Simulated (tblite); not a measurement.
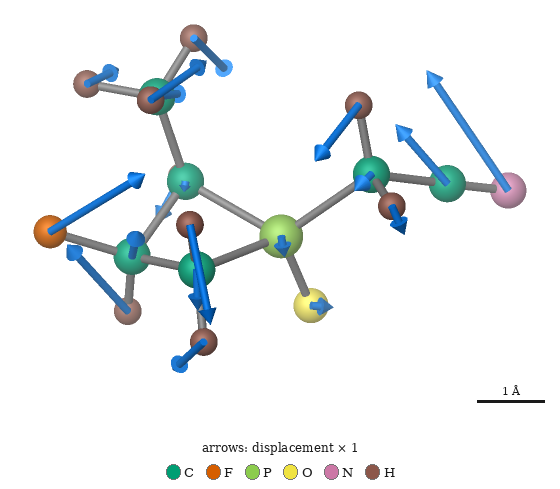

This is a relaxation of C6H9FNOP. The starting structure is drawn; blue arrows show the displacements, at their true length. The two geometries are superimposed by the best rigid fit.

A ball-and-stick model, seen face on.

All numbers below come from GFN2-xTB geometry optimisation, gas phase (tblite). 

What happened in the run?

The energy falls by 100.3 kJ/mol in 163 geometry steps. The largest move after the best rigid fit is that of the N atom, 2.26 Å. Largest moves by element: N 2.26 Å, F 2.10 Å, H 1.89 Å, C 1.27 Å, O 0.38 Å, P 0.35 Å. Among the contacts that change: C–P 1.769 → 1.865 Å, C–P 1.790 → 1.861 Å, O–P 1.512 → 1.461 Å, C–H 1.136 → 1.089 Å. Among the angles between lasting bonds that change: C–P–C 120.2° → 108.7°, C–P–O 110.7° → 122.0°, C–P–C 116.8° → 106.9°. Among other motions, torsion angles change about C–C by about 60°, C–C by about 60°, C–P by about 55°.
